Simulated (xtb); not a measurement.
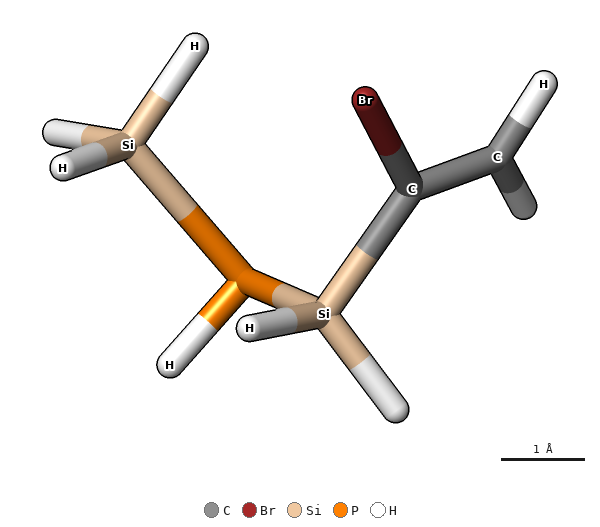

*The structure as given in the input (stick view, seen at a tilt).*

Bond lengths as drawn: Br–C 1.92 Å, C–C 1.32 Å, C–H 1.08 Å, C–Si 1.90 Å, H–P 1.38 Å, H–Si 1.46 to 1.47 Å and P–Si 2.23 to 2.24 Å.

## Single-point calculation, with input and output: C2H8BrPSi2

- system: C2H8BrPSi2, SMILES C=C(Br)[SiH2]P[SiH3]
- method: GFN2-xTB (xtb 6.7.1)

The geometry comes from this level: GFN2-xTB.

## What the program printed
```
* xtb version 6.7.1
   ID    Z sym.   atoms
    1    6 c      1, 2
    2   35 br     3
    3   14 si     4, 6
    4   15 p      5
    5    1 h      7-14

           -------------------------------------------------
          |                Calculation Setup                |
           -------------------------------------------------

          program call               : xtb coord --sp --gfn2 --input detailed.inp --parallel 1
          coordinate file            : coord
          omp threads                :                     1

           -------------------------------------------------
          |                 G F N 2 - x T B                 |
           -------------------------------------------------

      * Hamiltonian:
        H0-scaling (s, p, d)           1.850000    2.230000    2.230000
        zeta-weighting                 0.500000
      * Dispersion:
        s8                             2.700000
        a1                             0.520000
        a2                             5.000000
        s9                             5.000000
      * Repulsion:
        kExp                           1.500000    1.000000
        rExp                           1.000000
      * Coulomb:
        alpha                          2.000000
        third order                    shell-resolved
        anisotropic                    true
        a3                             3.000000
        a5                             4.000000
        cn-shift                       1.200000
        cn-exp                         4.000000
        max-rad                        5.000000

          ...................................................
          :                      SETUP                      :
          :.................................................:
          :  # basis functions                  56          :
          :  # atomic orbitals                  52          :
          :  # shells                           24          :
          :  # electrons                        36          :
          :  max. iterations                   250          :
          :  Hamiltonian                  GFN2-xTB          :
          :  restarted?                      false          :
          :  GBSA solvation                  false          :
          :  PC potential                    false          :
          :  electronic temp.          300.0000000     K    :
          :  accuracy                    1.0000000          :
          :  -> integral cutoff          0.2500000E+02      :
          :  -> integral neglect         0.1000000E-07      :
          :  -> SCF convergence          0.1000000E-05 Eh   :
          :  -> wf. convergence          0.1000000E-03 e    :
          :  Broyden damping             1.0000000          :
          :  net charge                          0          :
          :  unpaired electrons                  0          :
          ...................................................

 iter      E             dE          RMSdq      gap      omega  full diag
   1    -18.3802655 -0.183803E+02  0.731E+00    4.36       0.0  T
   2    -17.2843270  0.109594E+01  0.127E+01    0.84       1.0  T
   3    -18.3764827 -0.109216E+01  0.520E+00    3.25       1.0  T
   4    -18.4739068 -0.974242E-01  0.363E+00    3.95       1.0  T
   5    -18.5169982 -0.430914E-01  0.227E+00    3.71       1.0  T
   6    -18.5364761 -0.194778E-01  0.190E+00    3.38       1.0  T
   7    -18.5656111 -0.291350E-01  0.620E-01    3.47       1.0  T
   8    -18.5670130 -0.140195E-02  0.290E-01    3.56       1.0  T
   9    -18.5673983 -0.385340E-03  0.157E-01    3.45       1.0  T
  10    -18.5674723 -0.739135E-04  0.999E-02    3.49       1.0  T
  11    -18.5675248 -0.525516E-04  0.317E-02    3.47       1.0  T
  12    -18.5675216  0.317426E-05  0.382E-02    3.47       1.0  T
  13    -18.5675276 -0.599504E-05  0.112E-02    3.47       2.4  T
  14    -18.5675283 -0.702757E-06  0.201E-03    3.47      13.3  T
  15    -18.5675283  0.885958E-09  0.158E-03    3.47      16.9  T
  16    -18.5675283 -0.805275E-08  0.409E-04    3.47      65.3  T
  17    -18.5675283 -0.865427E-09  0.280E-04    3.47      95.5  T

   *** convergence criteria satisfied after 17 iterations ***

         #    Occupation            Energy/Eh            Energy/eV
      -------------------------------------------------------------
         1        2.0000           -0.8352563             -22.7285
       ...           ...                  ...                  ...
        12        2.0000           -0.4504280             -12.2568
        13        2.0000           -0.4461188             -12.1395
        14        2.0000           -0.4347667             -11.8306
        15        2.0000           -0.4099174             -11.1544
        16        2.0000           -0.4016084             -10.9283
        17        2.0000           -0.3995964             -10.8736
        18        2.0000           -0.3830464             -10.4232 (HOMO)
        19                         -0.2556919              -6.9577 (LUMO)
        20                         -0.2274556              -6.1894
        21                         -0.2213450              -6.0231
        22                         -0.2112902              -5.7495
        23                         -0.1995645              -5.4304
       ...                                ...                  ...
        52                          1.0673795              29.0449
      -------------------------------------------------------------
                  HL-Gap            0.1273545 Eh            3.4655 eV
             Fermi-level           -0.3193691 Eh           -8.6905 eV

 SCC (total)                   0 d,  0 h,  0 min,  0.015 sec
 SCC setup                      ...        0 min,  0.000 sec (  0.541%)
 Dispersion                     ...        0 min,  0.000 sec (  0.306%)
 classical contributions        ...        0 min,  0.000 sec (  0.139%)
 integral evaluation            ...        0 min,  0.002 sec ( 14.116%)
 iterations                     ...        0 min,  0.009 sec ( 56.361%)
 molecular gradient             ...        0 min,  0.004 sec ( 28.007%)
 printout                       ...        0 min,  0.000 sec (  0.477%)

         :::::::::::::::::::::::::::::::::::::::::::::::::::::
         ::                     SUMMARY                     ::
         :::::::::::::::::::::::::::::::::::::::::::::::::::::
         :: total energy             -18.388641628707 Eh    ::
         :: gradient norm              0.000553255125 Eh/a0 ::
         :: HOMO-LUMO gap              3.465493437713 eV    ::
         ::.................................................::
         :: SCC energy               -18.567468583885 Eh    ::
         :: -> isotropic ES            0.033844100842 Eh    ::
         :: -> anisotropic ES          0.000217901302 Eh    ::
         :: -> anisotropic XC          0.004524840201 Eh    ::
         :: -> dispersion             -0.013974177996 Eh    ::
         :: repulsion energy           0.178826955179 Eh    ::
         :: add. restraining           0.000000000000 Eh    ::
         :: total charge              -0.000000000000 e     ::
         :::::::::::::::::::::::::::::::::::::::::::::::::::::

           -------------------------------------------------
          |                Property Printout                |
           -------------------------------------------------

    * Orbital Energies and Occupations

         #    Occupation            Energy/Eh            Energy/eV
      -------------------------------------------------------------
         1        2.0000           -0.8352563             -22.7285
       ...           ...                  ...                  ...
         6        2.0000           -0.5504993             -14.9798
         7        2.0000           -0.5154696             -14.0266
         8        2.0000           -0.4834633             -13.1557
         9        2.0000           -0.4696130             -12.7788
        10        2.0000           -0.4613358             -12.5536
        11        2.0000           -0.4534939             -12.3402
        12        2.0000           -0.4504280             -12.2568
        13        2.0000           -0.4461188             -12.1395
        14        2.0000           -0.4347667             -11.8306
        15        2.0000           -0.4099174             -11.1544
        16        2.0000           -0.4016084             -10.9283
        17        2.0000           -0.3995964             -10.8736
        18        2.0000           -0.3830464             -10.4232 (HOMO)
        19                         -0.2556919              -6.9577 (LUMO)
        20                         -0.2274556              -6.1894
        21                         -0.2213450              -6.0231
        22                         -0.2112902              -5.7495
        23                         -0.1995645              -5.4304
        24                         -0.1987216              -5.4075
        25                         -0.1839761              -5.0062
        26                         -0.1720613              -4.6820
        27                         -0.1605679              -4.3693
        28                         -0.1297866              -3.5317
        29                         -0.1015836              -2.7642
       ...                                ...                  ...
        52                          1.0673795              29.0449
      -------------------------------------------------------------
                  HL-Gap            0.1273545 Eh            3.4655 eV
             Fermi-level           -0.3193691 Eh           -8.6905 eV

     #   Z          covCN         q      C6AA      α(0)
     1   6 c        2.950    -0.083    30.064     8.993
     2   6 c        2.773    -0.041    28.992     8.819
     3  35 br       1.127    -0.189   190.294    22.242
     4  14 si       3.763     0.476    97.517    18.898
     5  15 p        2.835    -0.395   179.301    24.067
     6  14 si       3.687     0.466    98.096    18.973
     7   1 h        0.926     0.046     2.368     2.407
     8   1 h        0.926     0.058     2.220     2.330
     9   1 h        0.918    -0.059     4.313     3.248
    10   1 h        0.918    -0.068     4.565     3.342
    11   1 h        0.977     0.007     2.935     2.677
    12   1 h        0.919    -0.079     4.872     3.452
    13   1 h        0.919    -0.072     4.689     3.387
    14   1 h        0.918    -0.068     4.572     3.344

 Mol. C6AA /au·bohr⁶  :       5331.875755
 Mol. C8AA /au·bohr⁸  :     237155.589292
 Mol. α(0) /au        :        126.178594

Wiberg/Mayer (AO) data.
largest (>0.10) Wiberg bond orders for each atom

 ---------------------------------------------------------------------------
     #   Z sym  total        # sym  WBO       # sym  WBO       # sym  WBO
 ---------------------------------------------------------------------------
     1   6 c    3.991 --     2 c    1.951     8 h    0.969     7 h    0.966
     2   6 c    3.895 --     1 c    1.951     3 br   0.996     4 si   0.841
     3  35 br   1.114 --     2 c    0.996
     4  14 si   3.650 --     5 p    0.980     9 h    0.874    10 h    0.873
                             2 c    0.841
     5  15 p    3.188 --     4 si   0.980    11 h    0.976     6 si   0.938
     6  14 si   3.643 --     5 p    0.938    12 h    0.885    13 h    0.883
                            14 h    0.882
     7   1 h    0.998 --     1 c    0.966
     8   1 h    0.997 --     1 c    0.969
     9   1 h    0.997 --     4 si   0.874
    10   1 h    0.995 --     4 si   0.873
    11   1 h    1.000 --     5 p    0.976
    12   1 h    0.994 --     6 si   0.885
    13   1 h    0.994 --     6 si   0.883
    14   1 h    0.995 --     6 si   0.882
 ---------------------------------------------------------------------------

Topologies differ in total number of bonds
Writing topology from bond orders to xtbtopo.mol

molecular dipole:
                 x           y           z       tot (Debye)
 q only:       -0.359       0.319       0.158
   full:       -0.866       0.121      -0.194       2.276
molecular quadrupole (traceless):
                xx          xy          yy          xz          yz          zz
 q only:       -7.462       3.327       7.158      -6.134       1.186       0.303
  q+dip:       -9.231       0.955       7.864     -10.639       3.926       1.367
   full:       -7.879       0.875       8.380     -10.806       3.037      -0.501

           -------------------------------------------------
          | TOTAL ENERGY              -18.388641628707 Eh   |
          | GRADIENT NORM               0.000553255125 Eh/α |
          | HOMO-LUMO GAP               3.465493437713 eV   |
           -------------------------------------------------

------------------------------------------------------------------------
------------------------------------------------------------------------
 total:
 *  cpu-time:     0 d,  0 h,  0 min,  0.024 sec
 * ratio c/w:     0.999 speedup
 SCF:
 *  cpu-time:     0 d,  0 h,  0 min,  0.015 sec
 * ratio c/w:     0.999 speedup
```

## Standard error
```
normal termination of xtb
```

This output came from the following input.

## Input (coord)
```
$coord
      2.055700770152     -3.918668372853     -1.756821686281  c
      1.694063881682     -2.656671472305      0.365227368106  c
      4.574176570963     -1.671009222962      2.335436928380  br
     -1.469942363301     -1.581360615609      1.653453667264  si
     -2.881416600307      1.194212424457     -1.185217328104  p
     -0.230395409114      4.448679859027     -0.624951326675  si
      0.449584742310     -4.464629147518     -2.886197607402  h
      3.894763337376     -4.452440414015     -2.455736893474  h
     -1.057679711953     -0.629694539248      4.221364703495  h
     -3.190084465503     -3.750652823112      1.690360018478  h
     -4.796691822138      2.109803629100      0.329757208747  h
      2.184523400067      3.678106237188     -1.719612978887  h
     -1.325094855849      6.575094180762     -2.007852904676  h
      0.098492525615      5.119211379827      2.040790831028  h
$end
```

## File detailed.inp
```
$scc
   broydamp=1.0
$end
```

Launch command:
```bash
xtb coord --sp --gfn2 --input detailed.inp --parallel 1 > xtb.out 2> xtb.err
```

## Key numbers

```csv
quantity,value
outcome,converged
electrons treated,36
total energy,−18.388642 hartree
dispersion energy,−0.013974 hartree
basis functions,56
HOMO,−10.42 eV
LUMO,−6.96 eV
dipole moment,2.28 D
hardware,"1 thread of Intel Xeon @ 2.60GHz (Ice Lake), 24 GiB of memory available, shared host"
peak memory,0.071 GiB
```
